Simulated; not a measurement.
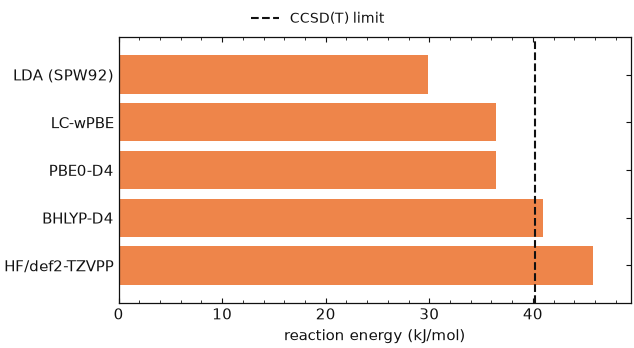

Electronic reaction energy of GaGeH₄Cl ([Cl][GaH][GeH3]) + PH₃O₂ (OPO) → GePH₅O₂ (O[P](O)[GeH3]) + GaH₂Cl ([Cl][GaH2]) (SMILES in brackets) at several levels (functionals in def2-TZVPP unless a basis is named), isolated molecules at PBE0-D4 triple-zeta geometries, minima by their frequencies, no zero-point or thermal terms. The line is frozen-core CCSD(T) at the basis limit (MP2 extrapolated from triple and quadruple zeta, plus CCSD(T) less MP2 in a smaller set). No dispersion term is added to LC-wPBE.

What do zero-point energy and temperature add?

Zero-point change −5.9 kJ/mol; at 298.15 K and 1 bar the CCSD(T) limit plus thermal terms gives an enthalpy of reaction of 34.3 and a free energy of 41.4 kJ/mol (harmonic PBE0-D4 modes, ideal gas).

Which level comes closest to the line (CCSD(T) limit), and which misses most?

Closest BHLYP-D4 (40.9 kJ/mol), against 40.2 kJ/mol; farthest LDA (SPW92) (29.9 kJ/mol).

Note: no scalar relativity up to krypton; outer-core shells are correlated without core-valence functions, which makes the correlated values less sure.
